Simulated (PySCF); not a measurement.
```xyz
18
charge 0, multiplicity 1
C     3.3524   -0.8615    0.8031
O     2.2565   -0.2676    0.2287
Si    0.8161   -0.9028   -0.0555
C    -0.4076    0.4185   -0.8316
C    -1.8466    0.2914   -0.3506
C    -2.8688    1.4308   -0.7556
F    -4.0537    0.8039   -0.9545
H     3.6139   -1.8440    0.4756
H     3.3036   -0.8440    1.9037
H     4.1904   -0.2786    0.5579
H     1.1485   -1.9128   -1.0086
H     0.2441   -1.4263    1.1087
H    -0.2655    0.4744   -1.9254
H    -0.0223    1.4419   -0.6039
H    -1.8916    0.2618    0.7447
H    -2.3585   -0.6592   -0.6574
H    -2.5822    1.9201   -1.6791
H    -2.9211    2.1614    0.0503
```

Geometry: a frame of a GFN2-xTB molecular-dynamics simulation, not a minimum.

Describe the molecule in this file.

It has 18 atoms: 4 carbon, 11 hydrogen, 1 fluorine, 1 oxygen and 1 silicon (C4H11FOSi). As SMILES it reads `CO[SiH2]CCCF`. It has no ring. Among its groups: C–F bond, Si–H bond, Si–O bond. Coordination: 4 C tetrahedral; 1 O bent; 1 Si tetrahedral.

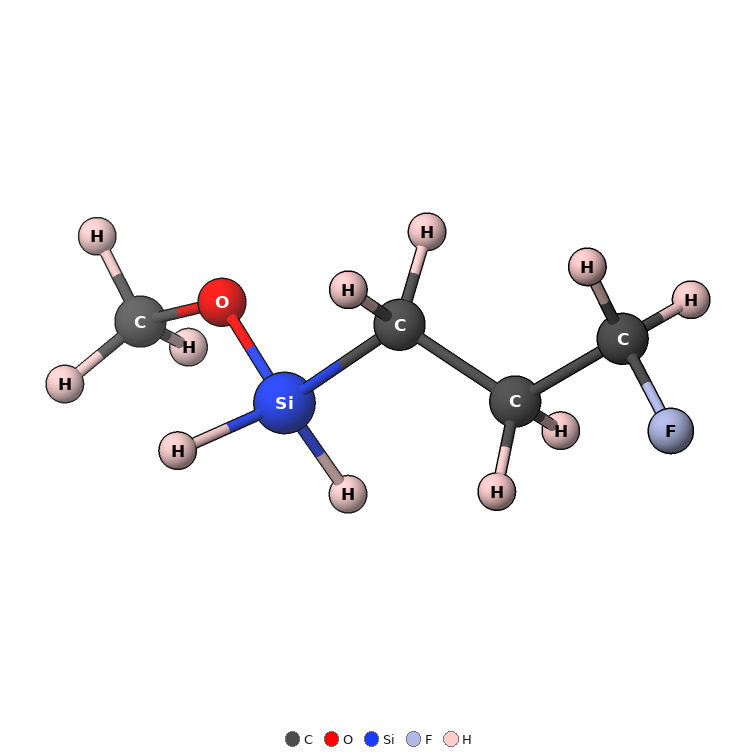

Cost: the PBE0/pcSseg-1 NMR shielding run behind this (18 atoms in its input) took 64 s on one thread (processor not recorded).
